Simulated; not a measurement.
# From PBE to G0W0: GaN (honeycomb monolayer), part 2 of 2

Aim: the quasiparticle gap of GaN (honeycomb monolayer), starting from PBE.

PBE, then G0W0 on it, plane waves, PAW. Known limits of the many-body steps: not at the basis limit; coarse mesh for a sheet; no spin-orbit coupling.

So far. Step 2 (Bands along the symmetry lines): The gap is indirect, with the least direct gap 0.29 eV higher. Step 3 (One-shot GW): The gap on the mesh goes from 2.18 eV to 4.10 eV, a correction of +1.91 eV. Between the two edge states, bare exchange in place of the xc potential would open the gap by 7.85 eV, and correlation takes back 5.94 eV.

## (3) One-shot GW (continued)

Level of this step: G0W0 on PBE, plane waves, PAW; PAW set soft_1.

Limits: finite bands, cutoff and mesh; coarse mesh for a sheet; no spin-orbit coupling. v1 is the top filled band, c1 the lowest empty one. The levels before and after the correction (eV, zero at the valence-band top of each column):

```csv
,conduction bottom,valence top
Kohn-Sham,2.18,0.00
G0W0,4.10,0.00
```

|  | level | occupation | energy (eV) |
| --- | --- | --- | --- |
| Kohn-Sham | Γ v2-v1 | 2 | -0.285 |
| Kohn-Sham | Γ c1 | 0 | 2.185 |
| Kohn-Sham | Γ c2 | 0 | 4.767 |
| Kohn-Sham | (0.333 0.333 0) v2 | 2 | -4.255 |
| Kohn-Sham | (0.333 0.333 0) v1 | 2 | 0.000 |
| Kohn-Sham | (0.333 0.333 0) c1 | 0 | 5.081 |
| Kohn-Sham | (0.333 0.333 0) c2 | 0 | 7.421 |
| G0W0 | Γ v2-v1 | 2 | -0.270 |
| G0W0 | Γ c1 | 0 | 4.096 |
| G0W0 | Γ c2 | 0 | 6.171 |
| G0W0 | (0.333 0.333 0) v2 | 2 | -4.412 |
| G0W0 | (0.333 0.333 0) v1 | 2 | 0.000 |
| G0W0 | (0.333 0.333 0) c1 | 0 | 6.888 |
| G0W0 | (0.333 0.333 0) c2 | 0 | 9.732 |

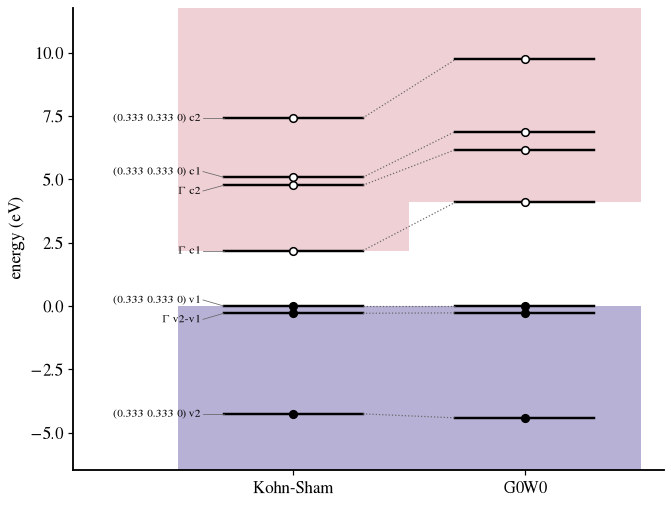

Levels before and after the correction. Shaded: valence and conduction bands. Filled marks are occupied levels, open marks empty ones.

The parts of the quasiparticle energy at the two band edges (eV; QP = start + Σx + Σc − Vxc):

| run | edge | start | Σx | Σc | Vxc | Z | QP |
| --- | --- | --- | --- | --- | --- | --- | --- |
| G0W0 | valence top | -5.29 | -21.10 | 3.13 | -17.11 | 0.73 | -6.14 |
| G0W0 | conduction bottom | -3.10 | -8.60 | -2.81 | -12.46 | 0.80 | -2.05 |

## (4) What spin-orbit coupling does to the gap

Spin-orbit coupling can split or shift the edges; a non-collinear run measures by how much.

This step: DFT, PBE with spin-orbit coupling, plane waves, PAW; PAW set soft_1.

The input, input.yaml:

```yaml
crystal:
  lattice:
    - [3.2065914218, 0.0, 0.0]
    - [-1.6032957109, 2.7769896309, 0.0]
    - [0.0, 0.0, 23.2]
  atoms:
    - { symbol: Ga, position: [0.3333333333, 0.6666666667, 0.5] }
    - { symbol: "N", position: [0.6666666667, 0.3333333333, 0.5] }
  periodic: [true, true, false]
kpoints:
  mp_grid: { grid: [9, 9, 1] }
  band_path:
    path: [[0.0, 0.0, 0.0], [0.5, 0.0, 0.0], [0.3333333333, 0.3333333333, 0.0]]
    npoints: 1
hamiltonian:
  xc: pbe
  pseudopotentials: { kind: paw_fr, paw: { folder: soft_1 } }
scf:
  occupations: { method: fixed }
  n_extra_bands: 8
magnetization:
  noncollinear: true
  spin_orbit: true
output:
  eigenvalues: true
```

On the command line:

```console
dft run input.yaml --threads 4 --pin off --max-ram 17510MiB --backend cpu --events-out ev --progress --plain --runs-dir out
```

Numbers of over 12 decimals in the logs are rounded to 6 here.

The program printed:

```text
[...]
non-collinear run that drives no moment, with spin-orbit: no starting moment large enough to seed its density (crystal.atoms[].spin), no starting occupations that ask for one, no magnetisation constraint and no magnetic field, so the semilocal B_xc is pinned to zero
Crystal: 2 atoms, lattice volume = 206.588 Å³
Basis set: ecut = 420 eV, 4085 PW (Γ)
Bands: 26, of which v1, the nominal top of the filled ones, is band 18 counted from 1 (17 counted from 0)
Symmetry: 12 space group operations + 12 with time reversal
[...]
k-points: 12 of 81 (time reversal used)
Projection manifold: j_resolved (fully-relativistic pseudo-atomic orbitals)
[...]
SCF iter   1: F=—  HF=-4170.114823 eV  |F-HF|=—  |Δ(HF+E_count)|=         —  Δρ=6.18e-2  dr2=1.02e1  dr2_m=0.00e0 (ungated)  ethr=3.10e-3  |M|=0.00e0 ∫|m|=0.00e0 μB  |m|>n=0.0e0 m-floor=0.0e0 τ_xc=0.0e0  β_m=0.30  ⟨swp⟩=6.2  Hψ=1643  notcnv=0  defer=48
[...]
SCF iter   8: F=-4167.291901 eV  HF=-4167.291901 eV  |F-HF|=3.10e-8  |Δ(HF+E_count)|=   8.32e-8  Δρ=3.84e-6  dr2=3.73e-8  dr2_m=0.00e0 (ungated)  ethr=5.56e-10  |M|=0.00e0 ∫|m|=0.00e0 μB  |m|>n=0.0e0 m-floor=0.0e0 τ_xc=0.0e0  ⟨swp⟩=25.4  Hψ=2962  notcnv=0
SCF 1 converged in 8 iterations: F = -4167.291901 eV  dr2 = 3.73e-8
[...]
SCF converged after 8 iterations
Magnetization: |M| = 0.0000 μB,  M = (+0.0000, +0.0000, +0.0000) μB
Absolute magnetization: 0.0000 μB (∫|m|)
  site 0: m = (+0.0000, +0.0000, +0.0000) μB, |m| = 0.0000 μB  (R = 0.76 Å)
  site 1: m = (+0.0000, +0.0000, +0.0000) μB, |m| = 0.0000 μB  (R = 0.76 Å)
Free energy (F): -4167.291901 eV
[...]
Internal energy: -4167.291901 eV  (E = F + TS)
E sigma→0 (E₀):  -4167.291901 eV
Fermi energy:    -5.288481 eV
[...]
--- Band table (eV; the first three rows and the last of 12) ---
  k-point 0: bands = [... 14 lower, -5.5841, -5.5841, -5.5723, -5.5723, -3.1054, -3.1054, -0.5216 (-0.5253°), -0.5216 (-0.5253°), ... 4 higher]
  k-point 1: bands = [... 14 lower, -6.5837, -6.5837, -5.8240, -5.8240, -2.3937, -2.3937, -0.3555 (-0.3580°), -0.3555 (-0.3580°), ... 4 higher]
  k-point 2: bands = [... 14 lower, -7.1364, -7.1364, -6.3935, -6.3935, -1.3502, -1.3502, 0.0023 (0.0019°), 0.0023 (0.0019°), ... 4 higher]
  k-point 11: bands = [... 14 lower, -9.5803, -9.5172, -5.2956, -5.2885, -0.2103, -0.2092, 2.1256, 2.1340, ... 4 higher]
  ° read free of the cell's end (the report's vacuum.weakly_bound_levels)
```

Wall time 5 s (4 threads of Arm Neoverse V2, shared host); peak memory 0.8 GiB; 18 s of CPU time.

Numbers from this step:

| Item | Value |
| --- | --- |
| gap | 2.183 eV |
| valence top at | K |
| conduction bottom at | Γ |
| least direct gap | 2.467 eV |
| cell height | 23.2 Å |
| thickness between outer atoms | 0 Å |
| ionisation potential (top face) | 5.288 eV |
| electron affinity (top face) | 3.105 eV |

The gap is that of PBE.

With spin-orbit coupling the PBE gap goes from 2.186 eV to 2.183 eV, a change of −0.003 eV, read at the same corners and edge points and on the mesh. Added to the G0W0 gap, 4.096 eV, it gives 4.093 eV.

## (5) What came out

| Item | Value |
| --- | --- |
| PBE gap | 2.19 eV, indirect |
| G0W0 gap on the mesh | 4.10 eV, from k = (0.333, 0.333, 0.000) to k = Γ |
| with the spin-orbit change | 4.09 eV |
| GW settings | 6×6×1 mesh, 245 empty bands, screening to 65 eV, PAW set soft_1 files |
| known limits | not at the basis limit; coarse mesh for a sheet |

The correction moves the gap on the mesh from 2.18 eV to 4.10 eV (+1.91 eV): the valence edge shifts by −0.86 eV and the conduction edge by +1.05 eV on the run's own scale; in a sheet such absolute shifts are far from their band limit. Z is 0.73 and 0.80 at the edges, as usual for well-defined quasiparticles. The GW step took 30 s, about 17 times the 1.8 s of the PBE step. The run is at finite bands, cutoff and mesh; with a second rung (110 bands and 36 eV gave 3.99 eV, 254 bands and 65 eV 4.10 eV), a line in one over the bands estimates the limit at 4.17 eV on this mesh. The mesh in the plane is coarse for a sheet; gap and any exciton binding can still move on denser ones.

[Paths, hosts, dates, memory and timing lines, banners, echoed tables and standing remarks are left out of the program output.]

[Logs are printed without paths, hosts, clocks, repeated set-up lines and the standing remarks that a program may print on its own settings, such as how far it seeks lower states.]

[Runs of the session that timed out or met a known fault of the program may be left out.]

[Cells called generated may have been cut or substituted from an entry of the Crystallography Open Database or the Materials Project.]

[Hosts, paths, dates, database ids (printed as entryN), source tags and the programs' standing remarks are cut or masked in the printed files.]
